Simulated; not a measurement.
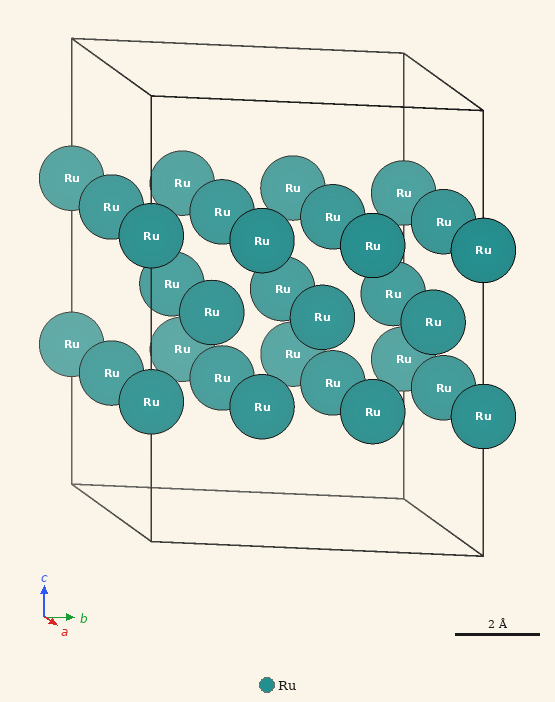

The starting structure (spheres-only view of the cell of the calculation, with the vacuum cut short, seen slightly off an axis). An atom can appear more than once, as a periodic image.

## Molecular dynamics of Ru (part 1 of 2)

System: Ru (slab, 18 atoms in the cell).
Method: DFT PBE, scalar-relativistic, plane waves, PAW, PAW set soft_1, no spin polarisation.

The input holds or restrains some coordinates. It belongs to a series of runs on one base structure; here: dynamics from the start.

Input file
```yaml
crystal:
  lattice:
    - [5.4, 0.0, 0.0]
    - [4.05, 7.014806, 0.0]
    - [0.0, 0.0, 15.2768]
  atoms:
    - { symbol: Ru, position: [0.0, 0.0, 0.0654587] }
    - { symbol: Ru, position: [0.5, 0.0, 0.0654587] }
    - { symbol: Ru, position: [0.0, 0.33333333, 0.0654587] }
    - { symbol: Ru, position: [0.5, 0.33333333, 0.0654587] }
    - { symbol: Ru, position: [0.0, 0.66666667, 0.0654587] }
    - { symbol: Ru, position: [0.5, 0.66666667, 0.0654587] }
    - { symbol: Ru, position: [-0.16593954, 0.22169557, 0.20160146] }
    - { symbol: Ru, position: [0.33406046, 0.22169557, 0.20160146] }
    - { symbol: Ru, position: [-0.16593954, 0.5550289, 0.20160146] }
    - { symbol: Ru, position: [0.33406046, 0.5550289, 0.20160146] }
    - { symbol: Ru, position: [-0.16593954, 0.88836223, 0.20160146] }
    - { symbol: Ru, position: [0.33406046, 0.88836223, 0.20160146] }
    - { symbol: Ru, position: [0.0006197, -0.00029121, 0.33775321] }
    - { symbol: Ru, position: [0.5006197, -0.00029121, 0.33775321] }
    - { symbol: Ru, position: [0.0006197, 0.33304213, 0.33775321] }
    - { symbol: Ru, position: [0.5006197, 0.33304213, 0.33775321] }
    - { symbol: Ru, position: [0.0006197, 0.66637546, 0.33775321] }
    - { symbol: Ru, position: [0.5006197, 0.66637546, 0.33775321] }
basis:
  ecutwfc: 420.0
kpoints:
  mp_grid: { grid: [4, 3, 1] }
hamiltonian:
  xc: pbe
  pseudopotentials: { kind: paw, paw: { folder: soft_1 } }
scf:
  occupations: { method: fermi_dirac, width: 0.05 }
  lower_state_search: "off"
md:
  timestep: 3
  n_steps: 100
  ensemble: nvt_nose_hoover
  temperature: 300.0
  initial_velocities: maxwell_boltzmann
  seed: 773536
  nose_hoover: { tau: 200.0, chain_length: 1 }
  constraints: [{ sites: [0, 1, 2, 3, 4, 5] }]
```

Command:
```bash
dft run input.yaml --threads 4 --pin off --max-ram 10240MiB --backend cpu --events-out ev --progress --plain --runs-dir out
```

The program's output
```
Warning: md: disabling space-group detection — thermal motion breaks the input geometry's symmetry, so no spatial operation reduces the k-mesh or symmetrises the density; time reversal is kept, so that k and −k are solved as one point where they differ and the mesh holds both, and exact exchange and, on two spinor components, a DFT+U term hold to it where the run has them: on two components no moment then forms, and a state that bears one, which a typed moment (crystal.atoms[].spin; refused beside efield: under a hybrid functional) reaches, can lie lower, under hf by electronvolts; crystal.symmetry.detect: false (a key that needs symmetry detection or time reversal refuses this as the deck is read) with time_reversal: false beside it drops time reversal too
Engine: dft, aarch64-unknown-linux-gnu
Pseudopotentials: kind: paw
Pseudopotential: Ru, paw, valence charge 16, recommended cutoff 420 eV (normal), [file]
Functional definition: PBE
  parameter kappa = 0.804
  parameter beta = 0.06672455060314922
  exchange = pbe_x(kappa = kappa, mu = beta*pi^2/3)
  correlation = pbe_c(beta = beta)
Crystal: 18 atoms, lattice volume = 578.684 Å³
Basis set: ecut = 420 eV, 11257 PW (Γ), exchange–correlation on 80×120×216 points (8 copies of the dense FFT grid, shifted against one another)
Bands: 173, of which v1, the nominal top of the filled ones, is band 144 counted from 1 (143 counted from 0)
Symmetry: 1 space group operations
k-points: 7 of 12 (time reversal used)
Non-local potential: Ru, projectors of the file, l = 0: 3, l = 1: 2, l = 2: 2, l = 3: 1
PAW form: soft (Blöchl's): semilocal exchange-correlation on the pseudo side does not see the compensation charge
PAW one-centre angular grid: Ru, 590 points (default); XC on 64 Gauss nodes
Initial density: superposition of atomic densities (neutral atoms: chi_scale 0, normalization atom)
Initial wavefunctions: pseudopotential atomic-orbital guess
Functional: x = pbe(κ = 0.804, μ = 0.2195149727645171), c = pbe(β = 0.06672455060314922)
SCF iter   1: F=—  HF=-105817.118977 eV  |F-HF|=—  |Δ(HF+E_count)|=         —  Δρ=7.51e-2  dr2=4.10e1  ethr=3.10e-3  ⟨swp⟩=8.3  Hψ=4886  notcnv=0  defer=7
preconditioner: auto → LDOS  [insulator: Δε(μ)=0.135 eV  Ē_g=4.694 eV  σ=0.050 eV  W_gap=0.53  n_scr=136 (ndim 8)  ℏωp=18.5 eV  f_vac=0.489  D(μ)=7.76/eV (n_scr^D=36)  ε∞_Penn≈16.6  β→1.0]
SCF iter   2: F=—  HF=-105826.853067 eV  |F-HF|=—  |Δ(HF+E_count)|=    9.73e0  Δρ=9.35e-2  dr2=8.79e1  ethr=3.10e-3  ⟨swp⟩=4.0  Hψ=3407  notcnv=0  defer=26
SCF iter   3: F=—  HF=-105806.126757 eV  |F-HF|=—  |Δ(HF+E_count)|=    2.07e1  Δρ=1.88e-2  dr2=3.08e0  ethr=3.10e-3  ⟨swp⟩=3.0  Hψ=3247  notcnv=0  defer=21
SCF iter   4: F=—  HF=-105805.437096 eV  |F-HF|=—  |Δ(HF+E_count)|=   6.90e-1  Δρ=1.92e-3  dr2=4.66e-2  ethr=1.07e-3  ⟨swp⟩=3.4  Hψ=3011  notcnv=0  defer=20
SCF iter   5: F=—  HF=-105805.435979 eV  |F-HF|=—  |Δ(HF+E_count)|=   1.12e-3  Δρ=6.87e-4  dr2=2.45e-3  ethr=1.62e-5  ⟨swp⟩=2.9  Hψ=1958  notcnv=0  defer=20
SCF iter   6: F=—  HF=-105805.437319 eV  |F-HF|=—  |Δ(HF+E_count)|=   1.34e-3  Δρ=2.17e-4  dr2=1.04e-3  ethr=8.52e-7  ⟨swp⟩=3.3  Hψ=2254  notcnv=0  defer=20
SCF iter   7: F=—  HF=-105805.437398 eV  |F-HF|=—  |Δ(HF+E_count)|=   7.84e-5  Δρ=1.02e-4  dr2=2.72e-4  ethr=3.62e-7  ⟨swp⟩=2.0  Hψ=1610  notcnv=0  defer=20
SCF iter   8: F=—  HF=-105805.437312 eV  |F-HF|=—  |Δ(HF+E_count)|=   8.58e-5  Δρ=3.89e-5  dr2=3.44e-5  ethr=9.44e-8  ⟨swp⟩=1.6  Hψ=1493  notcnv=0  defer=20
SCF iter   9: F=—  HF=-105805.437304 eV  |F-HF|=—  |Δ(HF+E_count)|=   7.91e-6  Δρ=1.14e-5  dr2=2.77e-6  ethr=1.20e-8  ⟨swp⟩=2.0  Hψ=1655  notcnv=0  defer=20
SCF iter  10: F=—  HF=-105805.438356 eV  |F-HF|=—  |Δ(HF+E_count)|=   1.05e-3  Δρ=4.16e-6  dr2=2.36e-7  ethr=9.62e-10  ⟨swp⟩=2.6  Hψ=2078  notcnv=0  defer=20
SCF iter  11: F=—  HF=-105805.438356 eV  |F-HF|=—  |Δ(HF+E_count)|=   6.52e-8  Δρ=1.44e-6  dr2=2.28e-8  ethr=8.18e-11  ⟨swp⟩=2.9  Hψ=2130  notcnv=0  defer=20
SCF iter  12: F=-105805.438356 eV  HF=-105805.438356 eV  |F-HF|=1.70e-9  |Δ(HF+E_count)|=   2.14e-8  Δρ=6.51e-7  dr2=3.39e-9  ethr=6.25e-12  ⟨swp⟩=5.0  Hψ=3924  notcnv=0
SCF 1 converged in 12 iterations: F = -105805.438356 eV  dr2 = 3.39e-9
  greatest PAW one-centre occupation: 1.000 electrons in one spin orbital (limit 2), on the Ru atom at site 10 (counted from 0), in its partial waves of l = 0
md step     0: t =     0.00 fs  T =   300.0 K  F+E_penalty+E_count = -105805.43835625 eV  E_kin = 0.465336 eV  conserved = -105804.97302025 eV  (12 SCF iters)
Initial density: handed on by an earlier stage of this run
Initial wavefunctions: those handed on with the density
iter 1 solved again at ethr=5.83e-6 eV; its pass at ethr=3.10e-3 eV (dr2=1.68e-2 eV) is discarded
SCF iter   1: F=—  HF=-105805.431694 eV  |F-HF|=—  |Δ(HF+E_count)|=         —  Δρ=8.33e-4  dr2=4.79e-3  ethr=5.83e-6  ⟨swp⟩=2.7  Hψ=5800  notcnv=0
preconditioner: auto → LDOS  [metal: Δε(μ)=0.066 eV  Ē_g=4.254 eV  σ=0.050 eV  W_gap=0.32  n_scr=136 (ndim 8)  ℏωp=18.5 eV  f_vac=0.495  D(μ)=13.89/eV (n_scr^D=90)  β→1.0]
SCF iter   2: F=—  HF=-105805.431579 eV  |F-HF|=—  |Δ(HF+E_count)|=   1.15e-4  Δρ=6.67e-4  dr2=4.78e-3  ethr=1.66e-6  ⟨swp⟩=2.1  Hψ=1771  notcnv=0
SCF iter   3: F=—  HF=-105805.431159 eV  |F-HF|=—  |Δ(HF+E_count)|=   4.19e-4  Δρ=1.57e-4  dr2=2.51e-4  ethr=1.66e-6  ⟨swp⟩=2.3  Hψ=1557  notcnv=0
SCF iter   4: F=—  HF=-105805.431160 eV  |F-HF|=—  |Δ(HF+E_count)|=   3.54e-7  Δρ=3.31e-5  dr2=9.01e-6  ethr=8.71e-8  ⟨swp⟩=2.0  Hψ=1858  notcnv=0
SCF iter   5: F=—  HF=-105805.432200 eV  |F-HF|=—  |Δ(HF+E_count)|=   1.04e-3  Δρ=9.84e-6  dr2=7.82e-7  ethr=3.13e-9  ⟨swp⟩=2.1  Hψ=1969  notcnv=0
SCF iter   6: F=—  HF=-105805.432200 eV  |F-HF|=—  |Δ(HF+E_count)|=   1.60e-7  Δρ=4.50e-6  dr2=2.55e-7  ethr=2.71e-10  ⟨swp⟩=3.1  Hψ=2223  notcnv=0
SCF iter   7: F=—  HF=-105805.432200 eV  |F-HF|=—  |Δ(HF+E_count)|=   2.23e-8  Δρ=2.16e-6  dr2=4.23e-8  ethr=8.86e-11  ⟨swp⟩=2.3  Hψ=1723  notcnv=0
SCF iter   8: F=-105805.432200 eV  HF=-105805.432200 eV  |F-HF|=1.48e-9  |Δ(HF+E_count)|=   2.97e-8  Δρ=7.04e-7  dr2=5.70e-9  ethr=6.25e-12  ⟨swp⟩=5.4  Hψ=4291  notcnv=0
SCF 2 converged in 8 iterations: F = -105805.432200 eV  dr2 = 5.70e-9
  greatest PAW one-centre occupation: 1.000 electrons in one spin orbital (limit 2), on the Ru atom at site 9 (counted from 0), in its partial waves of l = 0
md step     1: t =     3.00 fs  T =   296.0 K  F+E_penalty+E_count = -105805.43220029 eV  E_kin = 0.459197 eV  conserved = -105804.97300365 eV  (8 SCF iters)
[... from here on the SCF iterations and repeated set-up lines of each step are left out, up to the last step ...]
md step     2: t =     6.00 fs  T =   285.6 K  F+E_penalty+E_count = -105805.41589591 eV  E_kin = 0.442948 eV  conserved = -105804.97295197 eV  (8 SCF iters)
md step     3: t =     9.00 fs  T =   269.1 K  F+E_penalty+E_count = -105805.39028081 eV  E_kin = 0.417431 eV  conserved = -105804.97286683 eV  (8 SCF iters)
md step     4: t =    12.00 fs  T =   247.6 K  F+E_penalty+E_count = -105805.35671633 eV  E_kin = 0.384011 eV  conserved = -105804.97275282 eV  (8 SCF iters)
md step     5: t =    15.00 fs  T =   222.1 K  F+E_penalty+E_count = -105805.31701470 eV  E_kin = 0.344502 eV  conserved = -105804.97261734 eV  (4 SCF iters)
md step     6: t =    18.00 fs  T =   194.1 K  F+E_penalty+E_count = -105805.27333181 eV  E_kin = 0.301056 eV  conserved = -105804.97246876 eV  (3 SCF iters)
md step     7: t =    21.00 fs  T =   165.1 K  F+E_penalty+E_count = -105805.22803043 eV  E_kin = 0.256026 eV  conserved = -105804.97231705 eV  (3 SCF iters)
md step     8: t =    24.00 fs  T =   136.6 K  F+E_penalty+E_count = -105805.18352291 eV  E_kin = 0.211810 eV  conserved = -105804.97217247 eV  (3 SCF iters)
md step     9: t =    27.00 fs  T =   110.0 K  F+E_penalty+E_count = -105805.14210553 eV  E_kin = 0.170688 eV  conserved = -105804.97204478 eV  (3 SCF iters)
md step    10: t =    30.00 fs  T =    86.8 K  F+E_penalty+E_count = -105805.10580023 eV  E_kin = 0.134661 eV  conserved = -105804.97194295 eV  (7 SCF iters)
md step    11: t =    33.00 fs  T =    67.9 K  F+E_penalty+E_count = -105805.07621905 eV  E_kin = 0.105326 eV  conserved = -105804.97187336 eV  (4 SCF iters)
md step    12: t =    36.00 fs  T =    54.0 K  F+E_penalty+E_count = -105805.05446582 eV  E_kin = 0.083779 eV  conserved = -105804.97183929 eV  (3 SCF iters)
md step    13: t =    39.00 fs  T =    45.5 K  F+E_penalty+E_count = -105805.04108499 eV  E_kin = 0.070566 eV  conserved = -105804.97184065 eV  (3 SCF iters)
md step    14: t =    42.00 fs  T =    42.3 K  F+E_penalty+E_count = -105805.03606186 eV  E_kin = 0.065685 eV  conserved = -105804.97187416 eV  (3 SCF iters)
md step    15: t =    45.00 fs  T =    44.2 K  F+E_penalty+E_count = -105805.03887182 eV  E_kin = 0.068634 eV  conserved = -105804.97193397 eV  (3 SCF iters)
md step    16: t =    48.00 fs  T =    50.6 K  F+E_penalty+E_count = -105805.04856990 eV  E_kin = 0.078501 eV  conserved = -105804.97201251 eV  (3 SCF iters)
md step    17: t =    51.00 fs  T =    60.6 K  F+E_penalty+E_count = -105805.06390804 eV  E_kin = 0.094072 eV  conserved = -105804.97210139 eV  (3 SCF iters)
md step    18: t =    54.00 fs  T =    73.5 K  F+E_penalty+E_count = -105805.08346461 eV  E_kin = 0.113963 eV  conserved = -105804.97219251 eV  (3 SCF iters)
md step    19: t =    57.00 fs  T =    88.2 K  F+E_penalty+E_count = -105805.10577150 eV  E_kin = 0.136738 eV  conserved = -105804.97227878 eV  (3 SCF iters)
md step    20: t =    60.00 fs  T =   103.8 K  F+E_penalty+E_count = -105805.12942635 eV  E_kin = 0.161023 eV  conserved = -105804.97235451 eV  (7 SCF iters)
md step    21: t =    63.00 fs  T =   119.6 K  F+E_penalty+E_count = -105805.15318092 eV  E_kin = 0.185589 eV  conserved = -105804.97241606 eV  (3 SCF iters)
md step    22: t =    66.00 fs  T =   135.0 K  F+E_penalty+E_count = -105805.17600074 eV  E_kin = 0.209411 eV  conserved = -105804.97246205 eV  (3 SCF iters)
md step    23: t =    69.00 fs  T =   149.4 K  F+E_penalty+E_count = -105805.19709521 eV  E_kin = 0.231699 eV  conserved = -105804.97249236 eV  (3 SCF iters)
md step    24: t =    72.00 fs  T =   162.4 K  F+E_penalty+E_count = -105805.21592056 eV  E_kin = 0.251906 eV  conserved = -105804.97250817 eV  (3 SCF iters)
md step    25: t =    75.00 fs  T =   173.9 K  F+E_penalty+E_count = -105805.23216007 eV  E_kin = 0.269703 eV  conserved = -105804.97251198 eV  (3 SCF iters)
md step    26: t =    78.00 fs  T =   183.7 K  F+E_penalty+E_count = -105805.24568751 eV  E_kin = 0.284947 eV  conserved = -105804.97250686 eV  (3 SCF iters)
md step    27: t =    81.00 fs  T =   191.9 K  F+E_penalty+E_count = -105805.25652022 eV  E_kin = 0.297639 eV  conserved = -105804.97249629 eV  (3 SCF iters)
md step    28: t =    84.00 fs  T =   198.5 K  F+E_penalty+E_count = -105805.26476827 eV  E_kin = 0.307871 eV  conserved = -105804.97248341 eV  (3 SCF iters)
md step    29: t =    87.00 fs  T =   203.6 K  F+E_penalty+E_count = -105805.27058540 eV  E_kin = 0.315778 eV  conserved = -105804.97247072 eV  (3 SCF iters)
md step    30: t =    90.00 fs  T =   207.3 K  F+E_penalty+E_count = -105805.27412703 eV  E_kin = 0.321500 eV  conserved = -105804.97245989 eV  (7 SCF iters)
md step    31: t =    93.00 fs  T =   209.6 K  F+E_penalty+E_count = -105805.27551929 eV  E_kin = 0.325146 eV  conserved = -105804.97245211 eV  (3 SCF iters)
md step    32: t =    96.00 fs  T =   210.7 K  F+E_penalty+E_count = -105805.27484178 eV  E_kin = 0.326781 eV  conserved = -105804.97244816 eV  (3 SCF iters)
md step    33: t =    99.00 fs  T =   210.4 K  F+E_penalty+E_count = -105805.27212528 eV  E_kin = 0.326422 eV  conserved = -105804.97244695 eV  (3 SCF iters)
md step    34: t =   102.00 fs  T =   208.9 K  F+E_penalty+E_count = -105805.26736339 eV  E_kin = 0.324052 eV  conserved = -105804.97244641 eV  (3 SCF iters)
md step    35: t =   105.00 fs  T =   206.1 K  F+E_penalty+E_count = -105805.26053574 eV  E_kin = 0.319636 eV  conserved = -105804.97244463 eV  (3 SCF iters)
md step    36: t =   108.00 fs  T =   201.9 K  F+E_penalty+E_count = -105805.25163856 eV  E_kin = 0.313157 eV  conserved = -105804.97243952 eV  (3 SCF iters)
md step    37: t =   111.00 fs  T =   196.4 K  F+E_penalty+E_count = -105805.24071764 eV  E_kin = 0.304649 eV  conserved = -105804.97242928 eV  (3 SCF iters)
md step    38: t =   114.00 fs  T =   189.7 K  F+E_penalty+E_count = -105805.22789861 eV  E_kin = 0.294222 eV  conserved = -105804.97241241 eV  (3 SCF iters)
md step    39: t =   117.00 fs  T =   181.9 K  F+E_penalty+E_count = -105805.21340978 eV  E_kin = 0.282090 eV  conserved = -105804.97238809 eV  (3 SCF iters)
md step    40: t =   120.00 fs  T =   173.2 K  F+E_penalty+E_count = -105805.19759425 eV  E_kin = 0.268585 eV  conserved = -105804.97235623 eV  (8 SCF iters)
md step    41: t =   123.00 fs  T =   163.8 K  F+E_penalty+E_count = -105805.18090910 eV  E_kin = 0.254150 eV  conserved = -105804.97231797 eV  (3 SCF iters)
md step    42: t =   126.00 fs  T =   154.3 K  F+E_penalty+E_count = -105805.16391166 eV  E_kin = 0.239334 eV  conserved = -105804.97227545 eV  (3 SCF iters)
md step    43: t =   129.00 fs  T =   144.9 K  F+E_penalty+E_count = -105805.14723392 eV  E_kin = 0.224763 eV  conserved = -105804.97223067 eV  (3 SCF iters)
md step    44: t =   132.00 fs  T =   136.1 K  F+E_penalty+E_count = -105805.13154802 eV  E_kin = 0.211110 eV  conserved = -105804.97218608 eV  (3 SCF iters)
md step    45: t =   135.00 fs  T =   128.3 K  F+E_penalty+E_count = -105805.11752625 eV  E_kin = 0.199050 eV  conserved = -105804.97214448 eV  (3 SCF iters)
md step    46: t =   138.00 fs  T =   122.0 K  F+E_penalty+E_count = -105805.10579897 eV  E_kin = 0.189227 eV  conserved = -105804.97210832 eV  (3 SCF iters)
md step    47: t =   141.00 fs  T =   117.5 K  F+E_penalty+E_count = -105805.09691383 eV  E_kin = 0.182207 eV  conserved = -105804.97207988 eV  (3 SCF iters)
md step    48: t =   144.00 fs  T =   115.0 K  F+E_penalty+E_count = -105805.09129884 eV  E_kin = 0.178443 eV  conserved = -105804.97206100 eV  (3 SCF iters)
md step    49: t =   147.00 fs  T =   114.9 K  F+E_penalty+E_count = -105805.08923115 eV  E_kin = 0.178246 eV  conserved = -105804.97205296 eV  (3 SCF iters)
md step    50: t =   150.00 fs  T =   117.2 K  F+E_penalty+E_count = -105805.09081323 eV  E_kin = 0.181753 eV  conserved = -105804.97205659 eV  (7 SCF iters)
md step    51: t =   153.00 fs  T =   121.8 K  F+E_penalty+E_count = -105805.09595719 eV  E_kin = 0.188919 eV  conserved = -105804.97207213 eV  (3 SCF iters)
md step    52: t =   156.00 fs  T =   128.6 K  F+E_penalty+E_count = -105805.10437899 eV  E_kin = 0.199500 eV  conserved = -105804.97209934 eV  (3 SCF iters)
md step    53: t =   159.00 fs  T =   137.4 K  F+E_penalty+E_count = -105805.11560337 eV  E_kin = 0.213062 eV  conserved = -105804.97213706 eV  (3 SCF iters)
md step    54: t =   162.00 fs  T =   147.6 K  F+E_penalty+E_count = -105805.12898064 eV  E_kin = 0.228993 eV  conserved = -105804.97218299 eV  (3 SCF iters)
md step    55: t =   165.00 fs  T =   158.9 K  F+E_penalty+E_count = -105805.14371576 eV  E_kin = 0.246527 eV  conserved = -105804.97223448 eV  (3 SCF iters)
md step    56: t =   168.00 fs  T =   170.7 K  F+E_penalty+E_count = -105805.15890940 eV  E_kin = 0.264785 eV  conserved = -105804.97228840 eV  (3 SCF iters)
md step    57: t =   171.00 fs  T =   182.3 K  F+E_penalty+E_count = -105805.17360909 eV  E_kin = 0.282825 eV  conserved = -105804.97234110 eV  (3 SCF iters)
md step    58: t =   174.00 fs  T =   193.2 K  F+E_penalty+E_count = -105805.18686768 eV  E_kin = 0.299697 eV  conserved = -105804.97238877 eV  (3 SCF iters)
md step    59: t =   177.00 fs  T =   202.8 K  F+E_penalty+E_count = -105805.19780533 eV  E_kin = 0.314506 eV  conserved = -105804.97242759 eV  (3 SCF iters)
md step    60: t =   180.00 fs  T =   210.5 K  F+E_penalty+E_count = -105805.20567020 eV  E_kin = 0.326470 eV  conserved = -105804.97245430 eV  (7 SCF iters)
md step    61: t =   183.00 fs  T =   216.0 K  F+E_penalty+E_count = -105805.20989335 eV  E_kin = 0.334985 eV  conserved = -105804.97246624 eV  (4 SCF iters)
md step    62: t =   186.00 fs  T =   219.0 K  F+E_penalty+E_count = -105805.21013313 eV  E_kin = 0.339660 eV  conserved = -105804.97246171 eV  (4 SCF iters)
md step    63: t =   189.00 fs  T =   219.4 K  F+E_penalty+E_count = -105805.20630506 eV  E_kin = 0.340362 eV  conserved = -105804.97244048 eV  (3 SCF iters)
md step    64: t =   192.00 fs  T =   217.4 K  F+E_penalty+E_count = -105805.19859415 eV  E_kin = 0.337222 eV  conserved = -105804.97240314 eV  (3 SCF iters)
md step    65: t =   195.00 fs  T =   213.2 K  F+E_penalty+E_count = -105805.18744728 eV  E_kin = 0.330636 eV  conserved = -105804.97235142 eV  (3 SCF iters)
md step    66: t =   198.00 fs  T =   207.1 K  F+E_penalty+E_count = -105805.17354543 eV  E_kin = 0.321242 eV  conserved = -105804.97228847 eV  (3 SCF iters)
md step    67: t =   201.00 fs  T =   199.8 K  F+E_penalty+E_count = -105805.15775744 eV  E_kin = 0.309871 eV  conserved = -105804.97221835 eV  (3 SCF iters)
md step    68: t =   204.00 fs  T =   191.8 K  F+E_penalty+E_count = -105805.14107889 eV  E_kin = 0.297494 eV  conserved = -105804.97214566 eV  (3 SCF iters)
md step    69: t =   207.00 fs  T =   183.8 K  F+E_penalty+E_count = -105805.12456158 eV  E_kin = 0.285151 eV  conserved = -105804.97207511 eV  (3 SCF iters)
md step    70: t =   210.00 fs  T =   176.6 K  F+E_penalty+E_count = -105805.10923898 eV  E_kin = 0.273879 eV  conserved = -105804.97201064 eV  (8 SCF iters)
md step    71: t =   213.00 fs  T =   170.6 K  F+E_penalty+E_count = -105805.09605400 eV  E_kin = 0.264639 eV  conserved = -105804.97195653 eV  (3 SCF iters)
md step    72: t =   216.00 fs  T =   166.5 K  F+E_penalty+E_count = -105805.08579413 eV  E_kin = 0.258246 eV  conserved = -105804.97191662 eV  (3 SCF iters)
```

Time and hardware: the PBE dynamics run behind this (18 atoms in its input) took 25 min of wall time on 4 threads of Arm Neoverse V1, with a peak memory of 2.5 GiB. The host was shared with other jobs. The program was a development build.
